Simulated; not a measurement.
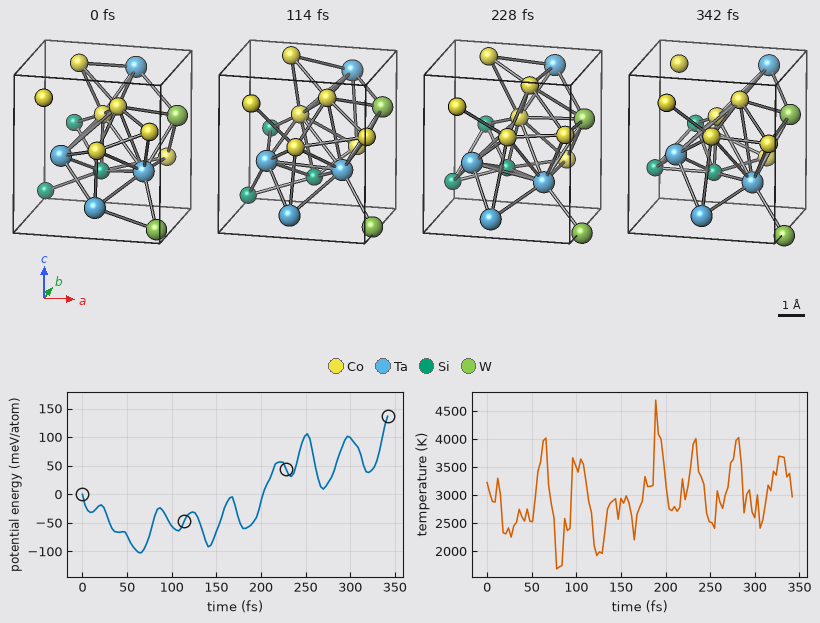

Molecular dynamics of an amorphous cell of composition Ta$_{4}$Co$_{7}$Si$_{3}$W$_{2}$ (16 atoms in the cell), 342 fs long. Frames and the history of the run. Style: ball-and-stick. Shown: the simulation cell, slightly off an axis. Bonds to atoms that aren't drawn are left out.

Theory: DFT PBE, scalar-relativistic, plane waves, PAW. Set-up: plane-wave cutoff 420 eV; k-point mesh 1 × 1 × 1; Fermi-Dirac smearing 0.296 eV; volume 0.96 times that of the reference cell; set temperature 3440 K; time step 3 fs.

The input:
```yaml
crystal:
  lattice:
    - [5.85366, -0.015007, -0.072126]
    - [-0.015007, 6.047794, 0.087636]
    - [-0.072126, 0.087636, 6.314237]
  atoms:
    - { symbol: Co, position: [0.4652474645, 0.6753294038, 0.6333199343] }
    - { symbol: Co, position: [0.3180265003, 0.5933734531, 0.9666294492] }
    - { symbol: Co, position: [0.1990751899, 0.0175725222, 0.8652020315] }
    - { symbol: Co, position: [0.5498983191, 0.0816031481, 0.538583795] }
    - { symbol: Co, position: [0.8982844772, 0.1304276042, 0.6707714763] }
    - { symbol: Co, position: [0.6320990151, 0.3676657673, 0.7617058433] }
    - { symbol: Co, position: [0.8535227898, 0.9191464893, 0.3368003173] }
    - { symbol: Ta, position: [0.7859930691, 0.4845780695, 0.3357876285] }
    - { symbol: Ta, position: [0.6514644719, 0.8579335746, 0.9058295951] }
    - { symbol: Ta, position: [0.5223893505, 0.1595359101, 0.1583741474] }
    - { symbol: Ta, position: [0.2432934616, 0.3776114696, 0.4215682112] }
    - { symbol: Si, position: [0.2090868741, 0.9668236372, 0.5000926878] }
    - { symbol: Si, position: [0.4426146152, 0.7414763686, 0.2598046524] }
    - { symbol: Si, position: [0.045571483, 0.824211043, 0.0894843436] }
    - { symbol: W, position: [0.9229071769, 0.2588648924, 0.0255731547] }
    - { symbol: W, position: [0.9805180551, 0.6405152415, 0.6673086978] }
  symmetry: { detect: false }
basis:
  ecutwfc: 420
  xc_grid: 1
kpoints:
  mp_grid: { grid: [1, 1, 1], shift: [0.25, 0.25, 0.25] }
hamiltonian:
  xc: pbe
scf:
  occupations: { method: fermi_dirac, width: 0.2964 }
  lower_state_search: "off"
  convergence: { dr2_threshold: 1.0e-05 }
output:
  forces: true
  stress: true
md:
  timestep: 3.0
  n_steps: 114
  ensemble: nvt_langevin
  friction: 0.03
  temperature: 3440.0
  initial_velocities: maxwell_boltzmann
  seed: 60232
```

Run as
```bash
dft run input.yaml --threads 2 --pin off --max-ram 5120MiB --backend cpu --events-out ev --progress --plain --runs-dir out
```

Describe the run.

Answer. The mean temperature in the second half is 3188 K (standard deviation 481 K). The potential energy in the second half lies on average 40.5 meV per atom above the first frame. The mean pressure there is 14.3 GPa. In the second half of the run the atoms are, in the root-mean-square, this far from where they began (common drift taken out): Co 0.55 Å, Ta 0.53 Å, W 0.45 Å, Si 0.43 Å. Against the typical shortest distance between atoms in the first frame, about 2.2 Å these are large excursions, but over 342 fs one can't yet tell strong vibration from the start of diffusion.

Limits of the set-up: the periodic images lie only 5.9 Å apart, so the values are limited by the cell's size.

The PBE dynamics run behind this (16 atoms in its input) took 3.2 min (wall time) on 2 threads of Intel Xeon Platinum 8259CL (Skylake/Cascade Lake), with a peak memory of 0.62 GiB. The host was shared, so the time is rough. The program was a development build.
